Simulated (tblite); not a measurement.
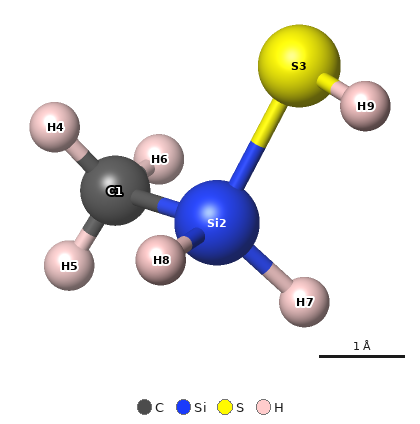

The structure as given in the input (ball-and-stick view, seen at a tilt; atoms are numbered from 1 in the order of the input).

**Polarizability calculation of CH$_{6}$SSi**

- system: CH$_{6}$SSi
- method: GFN1-xTB, R-SCC (tblite 0.8.0)

The geometry comes from this level: GFN2-xTB.

**Input file (job.py)**
```python
import json
import numpy as np
from tblite.interface import Calculator
from tblite.library import ffi
from tblite.interface import symbols_to_numbers

symbols = list(map(str, np.loadtxt("molecule.xyz", skiprows=2, usecols=0, dtype=str, ndmin=1)))
numbers = np.array(symbols_to_numbers(symbols))
positions = np.loadtxt("molecule.xyz", skiprows=2, usecols=(1, 2, 3), ndmin=2) / 0.529177210903

def dipole(field):
    xtb = Calculator("GFN1-xTB", numbers, positions, charge=0, uhf=0)
    xtb.set("verbosity", 0)
    xtb.set("accuracy", 0.01)
    xtb.add("electric-field", ffi.new("double[3]", list(field)))
    return xtb.singlepoint()

F = 0.001  # field step, atomic units
result = dipole([0.0, 0.0, 0.0])
alpha = np.array([(dipole(F * v).get('dipole') - dipole(-F * v).get('dipole')) / (2 * F) for v in np.eye(3)])
print(f"E = {result.get('energy'):.8f} Eh")
print("polarizability tensor (bohr^3)")
for row in alpha:
    print("".join(f"{v:12.4f}" for v in row))
w = np.linalg.eigvalsh((alpha + alpha.T) / 2)
print("principal values", np.round(w, 3), " isotropic %.3f" % w.mean())
out = {k: np.asarray(result.get(k)).tolist() for k in ("energy", "gradient", "charges", "dipole", "orbital-energies", "orbital-occupations")}
out.update(symbols=symbols, positions=(positions * 0.529177210903).tolist(), alpha=alpha.tolist())
json.dump(out, open("results.json", "w"))
```

**File molecule.xyz**
```
9

C     -0.720050     0.813920    -0.808280
Si     0.500060    -0.402040    -0.035870
S     -0.041700    -0.543900     2.047360
H     -1.744620     0.469760    -0.694490
H     -0.523740     0.936420    -1.868960
H     -0.649430     1.792040    -0.339790
H      1.879410     0.075150    -0.090480
H      0.389780    -1.744970    -0.599910
H      0.910280    -1.396390     2.390410
```

Launched with:
```bash
python job.py
```

**The program's output**
```
E = -10.95126636 Eh
polarizability tensor (bohr^3)
     51.5950     -5.9256      0.2543
     -5.9256     50.6157     -5.5050
      0.2544     -5.5049     63.3415
principal values [44.316 55.418 65.818]  isotropic 55.184
```

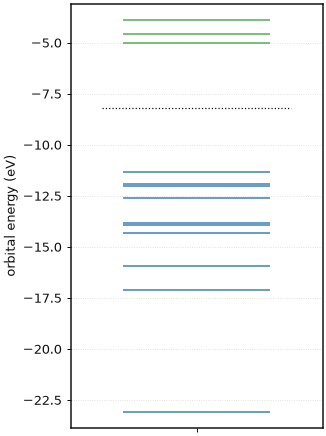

Orbital energies near the frontier; the dotted line parts filled from empty levels, and levels within 0.02 eV of each other stand side by side. Highest filled −11.35 eV, lowest empty −5.02 eV, 6.33 eV apart.

**Summary**

```tsv
quantity	value
outcome	converged
total energy	−10.951266 hartree
basis functions	34
largest force	1.692 eV/Å
HOMO	−11.35 eV
LUMO	−5.02 eV
dipole moment	0.99 D
hardware	1 thread of Intel Xeon @ 2.70GHz, 189 GiB of memory available, shared host
peak memory	0.068 GiB
```

The tblite run behind this (9 atoms in its input) took 0.19 s of wall time on one thread of Intel Xeon at 2.7 GHz. The machine was shared with other jobs, which can slow a run.
